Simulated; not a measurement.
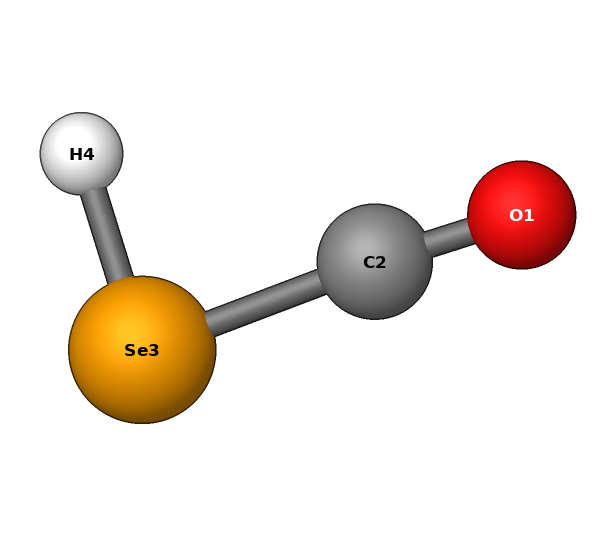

The questions are on Mulliken charges. The species has charge +1 and is a spin singlet. The computed structure is the end point of a PBE0-D4/def2-TZVP optimisation. No frequency run is at hand to confirm it as a minimum. Method: RKS PBE0-D4/def2-TZVP.

### Which atom carries the highest charge (most positive or least negative)?

Se3 (0.40 e).

### And the lowest?

O1 (0.14 e).

Give the Mulliken charges atom by atom.

| atom | value (e) |
| --- | --- |
| O1 | 0.14 |
| C2 | 0.21 |
| Se3 | 0.40 |
| H4 | 0.25 |

Mulliken values depend strongly on the basis set and can even reverse the polarity of a bond.

Run time: the PBE0-D4/def2-TZVP run behind this (4 atoms in its input) needed 13 s of wall time on 2 threads of Arm Neoverse V1. The host was shared, and the program was a development build.
